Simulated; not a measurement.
Run report: CuSi$_{16}$ (charge +1), molecular dynamics (part 1 of 3)

The run: molecular dynamics of CuSi$_{16}$ (defect cell, 17 atoms in the cell, total charge +1). Method and program: DFT PBE, scalar-relativistic, plane waves, PAW, PAW set soft_1, no spin polarisation.

It belongs to a series of runs on one base structure; here: dynamics from the last frame of the run before. Figures and captions count atoms from 1; the log counts them from 0 in places.

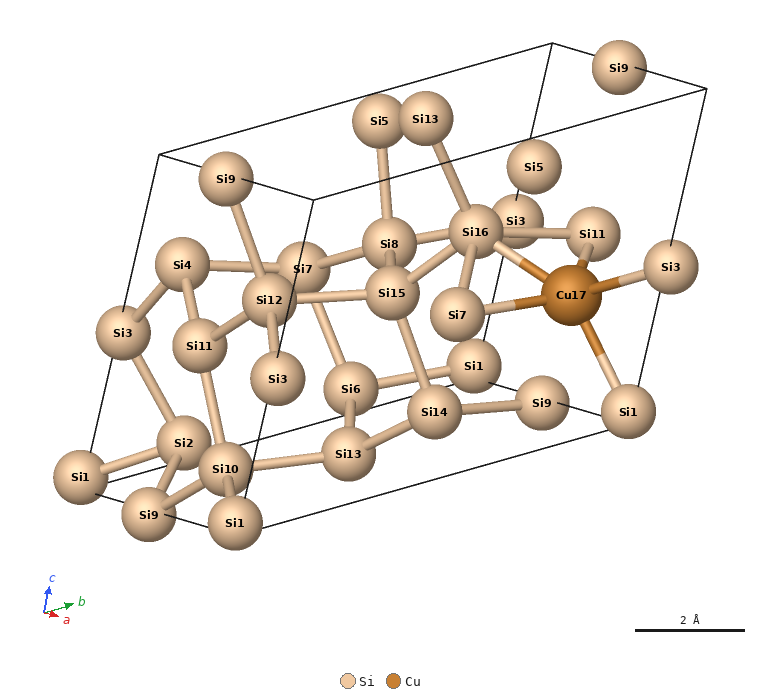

Figure 1. The structure as given in the input (ball-and-stick view of the cell of the calculation, seen slightly off an axis; atoms are numbered from 1 in the order of the input).

## Summary

- outcome: finished
- mean temperature over the second half: 1057 K
- trajectory: 300 steps, 600 fs
- ensemble: nve
- temperature in the input: 1260.0 K
- time step: 2 fs
- electrons treated: 82
- potential energy (free energy of the electrons) (last step): −16800.1740 eV
- Fermi energy (last step): 7.109 eV
- largest force (length of the vector) (last step): 2.144 eV/Å
- hardware: 1 thread of AMD EPYC (Zen 5), 32 GiB of memory available, shared host
- wall time: 11 min
- peak memory: 0.72 GiB

## Remarks

The k-point mesh is coarse for a cell of this size, so the results may not be converged.

## Input file
```yaml
crystal:
  lattice:
    - [0.0, 5.43, 5.43]
    - [5.43, 0.0, 5.43]
    - [5.43, 5.43, 0.0]
  atoms:
    - { symbol: Si, position: [0.02281515, -0.02090976, 0.04757695] }
    - { symbol: Si, position: [0.11150863, 0.19859824, 0.08928635] }
    - { symbol: Si, position: [-0.00735928, 0.01768946, 0.46146162] }
    - { symbol: Si, position: [0.08721453, 0.09360567, 0.6527004] }
    - { symbol: Si, position: [0.02213776, 0.56957204, -0.0869307] }
    - { symbol: Si, position: [0.16970459, 0.59311134, 0.12698774] }
    - { symbol: Si, position: [-0.02233743, 0.47326399, 0.49871165] }
    - { symbol: Si, position: [0.16247866, 0.61022443, 0.55191784] }
    - { symbol: Si, position: [0.48191033, -0.01846107, -0.00161629] }
    - { symbol: Si, position: [0.63468081, 0.09402381, 0.11687849] }
    - { symbol: Si, position: [0.44730197, 0.02992352, 0.48081639] }
    - { symbol: Si, position: [0.6070317, 0.11943338, 0.60803195] }
    - { symbol: Si, position: [0.53069904, 0.46504228, 0.0248163] }
    - { symbol: Si, position: [0.66961077, 0.61061528, 0.12109967] }
    - { symbol: Si, position: [0.53570221, 0.48066916, 0.50044654] }
    - { symbol: Si, position: [0.58392355, 0.64850237, 0.6343134] }
    - { symbol: Cu, position: [0.81584334, 0.84412841, 0.41043766] }
total_charge: 1
basis:
  ecutwfc: 420.0
kpoints:
  mp_grid: { grid: [2, 2, 2] }
hamiltonian:
  xc: pbe
  pseudopotentials: { kind: paw, paw: { folder: soft_1 } }
scf:
  occupations: { method: fermi_dirac, width: 0.02 }
  lower_state_search: "off"
md:
  timestep: 2
  n_steps: 300
  ensemble: nve
  temperature: 1260.0
  initial_velocities: maxwell_boltzmann
  seed: 305387
```

Launched with:
```bash
dft run input.yaml --threads 1 --pin off --max-ram 3072MiB --backend cpu --events-out ev --progress --plain --runs-dir out
```

## Log
```
Warning: md: disabling space-group detection — thermal motion breaks the input geometry's symmetry, so no spatial operation reduces the k-mesh or symmetrises the density; time reversal is kept, so that k and −k are solved as one point where they differ and the mesh holds both, and exact exchange and, on two spinor components, a DFT+U term hold to it where the run has them: on two components no moment then forms, and a state that bears one, which a typed moment (crystal.atoms[].spin; refused beside efield: under a hybrid functional) reaches, can lie lower, under hf by electronvolts; crystal.symmetry.detect: false (a key that needs symmetry detection or time reversal refuses this as the deck is read) with time_reversal: false beside it drops time reversal too
Engine: dft, x86_64-unknown-linux-gnu
Pseudopotentials: kind: paw
Pseudopotential: Si, paw, valence charge 4, recommended cutoff 420 eV (normal), [file]
Pseudopotential: Cu, paw, valence charge 19, recommended cutoff 420 eV (normal), [file]
Functional definition: PBE
  parameter kappa = 0.804
  parameter beta = 0.06672455060314922
  exchange = pbe_x(kappa = kappa, mu = beta*pi^2/3)
  correlation = pbe_c(beta = beta)
Crystal: 17 atoms, lattice volume = 320.206 Å³
Basis set: ecut = 420 eV, 6231 PW (Γ), exchange–correlation on 108×108×108 points (8 copies of the dense FFT grid, shifted against one another)
Bands: 58, of which v1, the nominal top of the filled ones, is band 41 counted from 1 (40 counted from 0)
Symmetry: 1 space group operations
k-points: 8
Non-local potential: Si, projectors of the file, l = 0: 2, l = 1: 2, l = 2: 1
Non-local potential: Cu, projectors of the file, l = 0: 3, l = 1: 2, l = 2: 3, l = 3: 1
PAW form: soft (Blöchl's): semilocal exchange-correlation on the pseudo side does not see the compensation charge
PAW one-centre angular grid: Si, 110 points (default); XC on 64 Gauss nodes
PAW one-centre angular grid: Cu, 590 points (default); XC on 64 Gauss nodes
Initial density: superposition of atomic densities (chi_scale 0.1, normalization cell)
Initial wavefunctions: pseudopotential atomic-orbital guess
Functional: x = pbe(κ = 0.804, μ = 0.2195149727645171), c = pbe(β = 0.06672455060314922)
SCF iter   1: F=—  HF=-16802.558776 eV  |F-HF|=—  |Δ(HF+E_count)|=         —  Δρ=4.94e-2  dr2=8.94e0  ethr=3.10e-3  ⟨swp⟩=7.9  Hψ=2352  notcnv=0  defer=32
preconditioner: auto → Resta (q_TF=auto, 2.174 Å⁻¹)  ε∞=6.1  [insulator: Δε(μ)=0.418 eV  Ē_g=7.886 eV  σ=0.020 eV  W_gap=1.00  n_scr=58 (ndim 8)  ℏωp=17.9 eV  f_vac=0.000  D(μ)=0.00/eV (n_scr^D=0)  ε∞_Penn≈6.1]
SCF iter   2: F=—  HF=-16801.354207 eV  |F-HF|=—  |Δ(HF+E_count)|=    1.20e0  Δρ=3.87e-2  dr2=3.88e0  ethr=3.10e-3  ⟨swp⟩=3.4  Hψ=901  notcnv=0  defer=70
SCF iter   3: F=—  HF=-16800.825871 eV  |F-HF|=—  |Δ(HF+E_count)|=   5.28e-1  Δρ=1.57e-2  dr2=7.32e-1  ethr=3.10e-3  ⟨swp⟩=2.0  Hψ=910  notcnv=0  defer=70
SCF iter   4: F=—  HF=-16800.695498 eV  |F-HF|=—  |Δ(HF+E_count)|=   1.30e-1  Δρ=9.73e-3  dr2=2.28e-1  ethr=8.92e-4  ⟨swp⟩=2.0  Hψ=814  notcnv=0  defer=70
SCF iter   5: F=—  HF=-16800.677159 eV  |F-HF|=—  |Δ(HF+E_count)|=   1.83e-2  Δρ=1.20e-3  dr2=5.48e-3  ethr=2.78e-4  ⟨swp⟩=2.1  Hψ=683  notcnv=0  defer=70
SCF iter   6: F=—  HF=-16800.680254 eV  |F-HF|=—  |Δ(HF+E_count)|=   3.10e-3  Δρ=3.87e-4  dr2=5.55e-4  ethr=6.68e-6  ⟨swp⟩=2.1  Hψ=662  notcnv=0  defer=70
SCF iter   7: F=—  HF=-16800.680731 eV  |F-HF|=—  |Δ(HF+E_count)|=   4.76e-4  Δρ=1.14e-4  dr2=2.71e-5  ethr=6.77e-7  ⟨swp⟩=2.0  Hψ=704  notcnv=0  defer=70
SCF iter   8: F=—  HF=-16800.680725 eV  |F-HF|=—  |Δ(HF+E_count)|=   5.46e-6  Δρ=3.14e-5  dr2=2.58e-6  ethr=3.30e-8  ⟨swp⟩=2.0  Hψ=719  notcnv=0  defer=70
SCF iter   9: F=—  HF=-16800.680693 eV  |F-HF|=—  |Δ(HF+E_count)|=   3.20e-5  Δρ=9.72e-6  dr2=2.48e-7  ethr=3.15e-9  ⟨swp⟩=2.5  Hψ=689  notcnv=0  defer=70
SCF iter  10: F=-16800.680693 eV  HF=-16800.680693 eV  |F-HF|=2.51e-9  |Δ(HF+E_count)|=   3.29e-8  Δρ=8.72e-7  dr2=3.96e-9  ethr=2.07e-11  ⟨swp⟩=3.6  Hψ=1784  notcnv=0
SCF 1 converged in 10 iterations: F = -16800.680693 eV  dr2 = 3.96e-9
  greatest PAW one-centre occupation: 1.000 electrons in one spin orbital (limit 2), on the Cu atom at site 16 (counted from 0), in its partial waves of l = 0
md step     0: t =     0.00 fs  T =  1260.0 K  F+E_penalty+E_count = -16800.68069332 eV  E_kin = 2.605882 eV  conserved = -16798.07481174 eV  (10 SCF iters)
Initial density: handed on by an earlier stage of this run
Initial wavefunctions: those handed on with the density
iter 1 solved again at ethr=1.55e-5 eV; its pass at ethr=3.10e-3 eV (dr2=1.27e-2 eV) is discarded
SCF iter   1: F=—  HF=-16800.515826 eV  |F-HF|=—  |Δ(HF+E_count)|=         —  Δρ=1.80e-3  dr2=1.44e-2  ethr=1.55e-5  ⟨swp⟩=6.2  Hψ=2527  notcnv=0  defer=1
preconditioner: auto → Resta (q_TF=auto, 2.174 Å⁻¹)  ε∞=6.5  [insulator: Δε(μ)=0.311 eV  Ē_g=7.595 eV  σ=0.020 eV  W_gap=1.00  n_scr=58 (ndim 8)  ℏωp=17.9 eV  f_vac=0.000  D(μ)=0.01/eV (n_scr^D=0)  ε∞_Penn≈6.5]
SCF iter   2: F=—  HF=-16800.513242 eV  |F-HF|=—  |Δ(HF+E_count)|=   2.58e-3  Δρ=9.77e-4  dr2=3.55e-3  ethr=1.55e-5  ⟨swp⟩=1.1  Hψ=500  notcnv=0  defer=1
SCF iter   3: F=—  HF=-16800.512664 eV  |F-HF|=—  |Δ(HF+E_count)|=   5.78e-4  Δρ=3.04e-4  dr2=2.13e-4  ethr=4.33e-6  ⟨swp⟩=2.5  Hψ=665  notcnv=0  defer=1
SCF iter   4: F=—  HF=-16800.512634 eV  |F-HF|=—  |Δ(HF+E_count)|=   3.02e-5  Δρ=1.50e-4  dr2=4.97e-5  ethr=2.60e-7  ⟨swp⟩=2.0  Hψ=783  notcnv=0  defer=1
SCF iter   5: F=—  HF=-16800.512636 eV  |F-HF|=—  |Δ(HF+E_count)|=   2.48e-6  Δρ=5.82e-5  dr2=7.91e-6  ethr=6.06e-8  ⟨swp⟩=2.1  Hψ=567  notcnv=0  defer=1
SCF iter   6: F=—  HF=-16800.512592 eV  |F-HF|=—  |Δ(HF+E_count)|=   4.39e-5  Δρ=1.48e-5  dr2=6.16e-7  ethr=9.65e-9  ⟨swp⟩=2.1  Hψ=593  notcnv=0  defer=1
SCF iter   7: F=-16800.512592 eV  HF=-16800.512592 eV  |F-HF|=6.04e-10  |Δ(HF+E_count)|=   1.16e-8  Δρ=1.96e-6  dr2=1.60e-8  ethr=2.07e-11  ⟨swp⟩=4.2  Hψ=1960  notcnv=0
SCF 2 converged in 7 iterations: F = -16800.512592 eV  dr2 = 1.60e-8
md step     1: t =     2.00 fs  T =  1179.3 K  F+E_penalty+E_count = -16800.51259236 eV  E_kin = 2.439005 eV  conserved = -16798.07358729 eV  (7 SCF iters)
[... from here on the SCF iterations and repeated set-up lines of each step are left out, up to the last step ...]
md step     2: t =     4.00 fs  T =  1090.5 K  F+E_penalty+E_count = -16800.32754276 eV  E_kin = 2.255314 eV  conserved = -16798.07222880 eV  (7 SCF iters)
md step     3: t =     6.00 fs  T =  1003.5 K  F+E_penalty+E_count = -16800.14630903 eV  E_kin = 2.075362 eV  conserved = -16798.07094743 eV  (7 SCF iters)
md step     4: t =     8.00 fs  T =   927.6 K  F+E_penalty+E_count = -16799.98831853 eV  E_kin = 1.918344 eV  conserved = -16798.06997475 eV  (7 SCF iters)
md step     5: t =    10.00 fs  T =   869.7 K  F+E_penalty+E_count = -16799.86824337 eV  E_kin = 1.798761 eV  conserved = -16798.06948282 eV  (4 SCF iters)
md step     6: t =    12.00 fs  T =   833.7 K  F+E_penalty+E_count = -16799.79361662 eV  E_kin = 1.724134 eV  conserved = -16798.06948294 eV  (4 SCF iters)
md step     7: t =    14.00 fs  T =   819.4 K  F+E_penalty+E_count = -16799.76456847 eV  E_kin = 1.694692 eV  conserved = -16798.06987677 eV  (4 SCF iters)
md step     8: t =    16.00 fs  T =   824.2 K  F+E_penalty+E_count = -16799.77511323 eV  E_kin = 1.704566 eV  conserved = -16798.07054729 eV  (4 SCF iters)
md step     9: t =    18.00 fs  T =   843.0 K  F+E_penalty+E_count = -16799.81491726 eV  E_kin = 1.743542 eV  conserved = -16798.07137491 eV  (5 SCF iters)
md step    10: t =    20.00 fs  T =   869.8 K  F+E_penalty+E_count = -16799.87120529 eV  E_kin = 1.798970 eV  conserved = -16798.07223508 eV  (7 SCF iters)
md step    11: t =    22.00 fs  T =   898.3 K  F+E_penalty+E_count = -16799.93075269 eV  E_kin = 1.857755 eV  conserved = -16798.07299795 eV  (3 SCF iters)
md step    12: t =    24.00 fs  T =   922.8 K  F+E_penalty+E_count = -16799.98194190 eV  E_kin = 1.908403 eV  conserved = -16798.07353849 eV  (4 SCF iters)
md step    13: t =    26.00 fs  T =   939.5 K  F+E_penalty+E_count = -16800.01674611 eV  E_kin = 1.942996 eV  conserved = -16798.07375010 eV  (3 SCF iters)
md step    14: t =    28.00 fs  T =   947.1 K  F+E_penalty+E_count = -16800.03234043 eV  E_kin = 1.958764 eV  conserved = -16798.07357596 eV  (4 SCF iters)
md step    15: t =    30.00 fs  T =   947.1 K  F+E_penalty+E_count = -16800.03183268 eV  E_kin = 1.958777 eV  conserved = -16798.07305551 eV  (3 SCF iters)
md step    16: t =    32.00 fs  T =   943.4 K  F+E_penalty+E_count = -16800.02354623 eV  E_kin = 1.951203 eV  conserved = -16798.07234331 eV  (4 SCF iters)
md step    17: t =    34.00 fs  T =   941.4 K  F+E_penalty+E_count = -16800.01864471 eV  E_kin = 1.946978 eV  conserved = -16798.07166675 eV  (5 SCF iters)
md step    18: t =    36.00 fs  T =   946.0 K  F+E_penalty+E_count = -16800.02773994 eV  E_kin = 1.956509 eV  conserved = -16798.07123113 eV  (5 SCF iters)
md step    19: t =    38.00 fs  T =   960.6 K  F+E_penalty+E_count = -16800.05776799 eV  E_kin = 1.986612 eV  conserved = -16798.07115597 eV  (4 SCF iters)
md step    20: t =    40.00 fs  T =   985.7 K  F+E_penalty+E_count = -16800.11009924 eV  E_kin = 2.038641 eV  conserved = -16798.07145849 eV  (7 SCF iters)
md step    21: t =    42.00 fs  T =  1019.4 K  F+E_penalty+E_count = -16800.18026363 eV  E_kin = 2.108214 eV  conserved = -16798.07205010 eV  (4 SCF iters)
md step    22: t =    44.00 fs  T =  1057.2 K  F+E_penalty+E_count = -16800.25928307 eV  E_kin = 2.186510 eV  conserved = -16798.07277319 eV  (3 SCF iters)
md step    23: t =    46.00 fs  T =  1094.0 K  F+E_penalty+E_count = -16800.33604912 eV  E_kin = 2.262582 eV  conserved = -16798.07346683 eV  (4 SCF iters)
md step    24: t =    48.00 fs  T =  1124.6 K  F+E_penalty+E_count = -16800.39985590 eV  E_kin = 2.325852 eV  conserved = -16798.07400346 eV  (4 SCF iters)
md step    25: t =    50.00 fs  T =  1145.1 K  F+E_penalty+E_count = -16800.44245654 eV  E_kin = 2.368163 eV  conserved = -16798.07429385 eV  (4 SCF iters)
md step    26: t =    52.00 fs  T =  1153.3 K  F+E_penalty+E_count = -16800.45943435 eV  E_kin = 2.385139 eV  conserved = -16798.07429575 eV  (4 SCF iters)
md step    27: t =    54.00 fs  T =  1149.2 K  F+E_penalty+E_count = -16800.45080951 eV  E_kin = 2.376787 eV  conserved = -16798.07402205 eV  (4 SCF iters)
md step    28: t =    56.00 fs  T =  1135.0 K  F+E_penalty+E_count = -16800.42082530 eV  E_kin = 2.347296 eV  conserved = -16798.07352919 eV  (3 SCF iters)
md step    29: t =    58.00 fs  T =  1114.1 K  F+E_penalty+E_count = -16800.37705817 eV  E_kin = 2.304170 eV  conserved = -16798.07288768 eV  (4 SCF iters)
md step    30: t =    60.00 fs  T =  1091.3 K  F+E_penalty+E_count = -16800.32917481 eV  E_kin = 2.256977 eV  conserved = -16798.07219800 eV  (7 SCF iters)
md step    31: t =    62.00 fs  T =  1071.0 K  F+E_penalty+E_count = -16800.28676999 eV  E_kin = 2.214934 eV  conserved = -16798.07183641 eV  (5 SCF iters)
md step    32: t =    64.00 fs  T =  1055.5 K  F+E_penalty+E_count = -16800.25494913 eV  E_kin = 2.183018 eV  conserved = -16798.07193154 eV  (5 SCF iters)
md step    33: t =    66.00 fs  T =  1044.9 K  F+E_penalty+E_count = -16800.23309682 eV  E_kin = 2.160933 eV  conserved = -16798.07216344 eV  (4 SCF iters)
md step    34: t =    68.00 fs  T =  1037.5 K  F+E_penalty+E_count = -16800.21818598 eV  E_kin = 2.145785 eV  conserved = -16798.07240106 eV  (4 SCF iters)
md step    35: t =    70.00 fs  T =  1032.0 K  F+E_penalty+E_count = -16800.20684020 eV  E_kin = 2.134254 eV  conserved = -16798.07258595 eV  (4 SCF iters)
md step    36: t =    72.00 fs  T =  1026.9 K  F+E_penalty+E_count = -16800.19640440 eV  E_kin = 2.123756 eV  conserved = -16798.07264825 eV  (5 SCF iters)
```
